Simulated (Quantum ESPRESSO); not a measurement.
# Band structures of MoS₂ and WS₂

MoS₂ and WS₂ in single layers of one structure, both calculated in Quantum ESPRESSO with the PBE functional and spin–orbit coupling. They differ in one element alone, Mo and W, which stand in one column of the periodic table. Each panel has its zero at its own valence-band top.

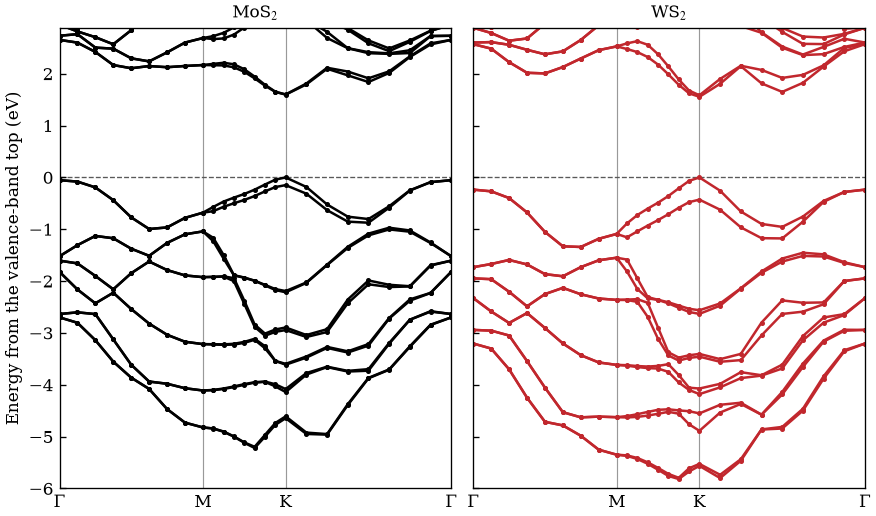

```
compound  a (Å)  gap on the path (eV)    kind  valence top  conduction bottom
    MoS₂   3.19                  1.60  direct            K                  K
     WS₂   3.19                  1.55  direct            K                  K
```

From MoS₂ to WS₂ the gap falls, from 1.60 to 1.55 eV. Both gaps are direct on this path. Spin–orbit coupling is included.

Wall times in the study that this comes from, which may hold more runs than are used here (Quantum ESPRESSO's pw.x, PBE, spin-orbit, 3 atoms), on shared hosts:

| run | formula | k-mesh | cutoff | hardware | wall time |
| --- | --- | --- | --- | --- | --- |
| SCF | MoS2 | 12×12×1 | 72 Ry | 8 MPI ranks of AMD EPYC 7R43 (Zen 3) | 45 s |
| bands at fixed density | MoS2 | – | 72 Ry | 8 MPI ranks of AMD EPYC 7R43 (Zen 3) | 19 s |
| SCF | WS2 | 12×12×1 | 62 Ry | 4 MPI ranks of Arm Neoverse V1 | 82 s |
| bands at fixed density | WS2 | – | 62 Ry | 4 MPI ranks of Arm Neoverse V1 | 32 s |

Each time is that of one step. Some steps read the files of earlier runs, which need not all be listed here.

[This study's Quantum ESPRESSO runs used version 7.5.]
